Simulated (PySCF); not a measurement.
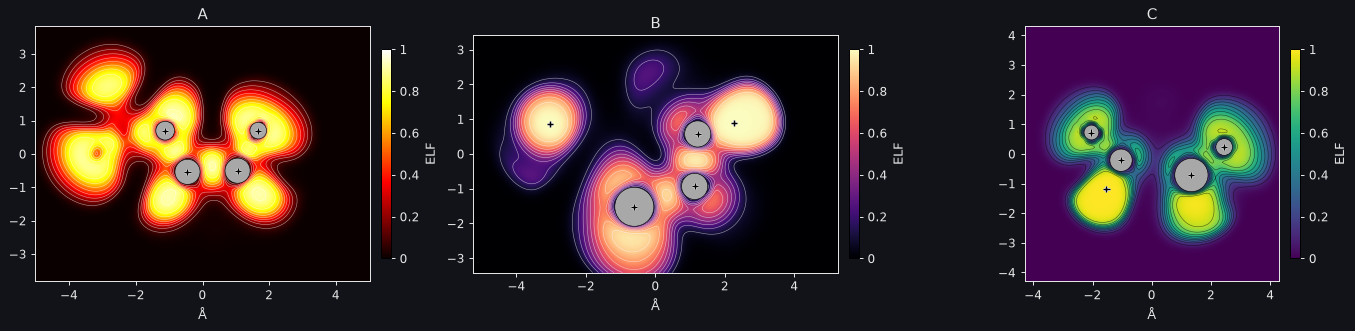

The electron localisation function of 3 systems, each on a plane through atoms (crosses mark nuclei in the plane; grey discs cover the cores).

Computed with PBE0/def2-SVPD, SCF density, gas phase (PySCF).

System 1: C$_{4}$H$_{7}$FO$_{2}$S, the plane of atoms F5, C4 and H13. Geometry: GFN2-xTB.

```xyz
15

C     2.1445    0.4129   -0.7472
O     0.9059   -0.2652   -0.7910
C     0.2331   -0.3052    0.4022
C    -1.0654   -1.1116    0.3005
F    -1.0065   -2.1832   -0.5481
C    -1.9594    0.0233   -0.1658
S    -0.8380    1.2807    0.6396
O    -0.4437    2.2841   -0.3385
H     2.0074    1.4715   -0.5144
H     2.5754    0.3096   -1.7402
H     2.8110   -0.0437   -0.0065
H     0.8804   -0.5305    1.2588
H    -1.3599   -1.5057    1.2801
H    -2.9875    0.0172    0.1805
H    -1.9017    0.1540   -1.2433
```

System 2: C$_{5}$H$_{7}$F$_{3}$O, the plane of atoms C3, C5 and O6. Geometry: GFN2-xTB.

| atom | x (Å) | y (Å) | z (Å) |
| --- | --- | --- | --- |
| C | -1.5034 | -0.8169 | -0.2619 |
| C | -1.0004 | 0.4206 | 0.4411 |
| C | -0.6329 | 1.6211 | -0.3848 |
| F | -0.7437 | 1.5300 | -1.7305 |
| C | 0.4495 | 0.8388 | 0.3025 |
| O | 1.3154 | 0.0920 | -0.5123 |
| C | 1.8783 | -0.9690 | 0.1053 |
| F | 2.8167 | -0.5737 | 1.0114 |
| F | 2.5222 | -1.6989 | -0.8089 |
| H | -2.5477 | -0.6849 | -0.5379 |
| H | -0.9294 | -0.9943 | -1.1682 |
| H | -1.4268 | -1.6863 | 0.3884 |
| H | -1.4653 | 0.6217 | 1.3986 |
| H | -0.8571 | 2.6293 | -0.0569 |
| H | 0.9469 | 1.3011 | 1.1509 |
| H | 1.1700 | -1.6216 | 0.6518 |

System 3: C$_{2}$H$_{7}$GeNS$_{2}$ (SMILES [NH2][GeH]1[S]CC[S]1), the plane of atoms C5, C4 and H10. Geometry: GFN2-xTB.

```xyz
13

N     2.7136    0.2136   -0.0796
Ge    1.1591   -0.4383    0.5944
S    -0.2560   -1.5219   -0.7930
C    -1.4750   -0.1565   -0.8503
C    -1.6830    0.4833    0.5045
S    -0.1520    1.2730    1.1330
H     2.6510    0.9448   -0.7749
H     3.4076   -0.4581   -0.3732
H     1.6048   -1.3447    1.7324
H    -2.4028   -0.6092   -1.1999
H    -1.1347    0.5778   -1.5812
H    -2.0208   -0.2500    1.2369
H    -2.4160    1.2866    0.4330
```

Question: Which map belongs to which system?

Answer: Panel A is system 2, C$_{5}$H$_{7}$F$_{3}$O: the plane holds C, F and O. C–F (1.35 Å): the ELF peaks at about 0.85 between the atoms; a shared but strongly polarised pair. Panel B is system 3, C$_{2}$H$_{7}$GeNS$_{2}$: the plane holds C, S and H. C–C (1.51 Å): the ELF peaks at about 0.95 between the atoms; localised, covalent bonding. Panel C is system 1, C$_{4}$H$_{7}$FO$_{2}$S: the plane holds C, F, S, O and H. C–F (1.37 Å): the ELF peaks at about 0.85 between the atoms; a shared but strongly polarised pair.

Run times: 3 timed runs behind this (TDDFT PBE0/def2-SVPD; inputs of 13 to 16 atoms) took 63 to 97 s of wall time each, on one thread of Arm Neoverse N1. The hosts were shared with other jobs.
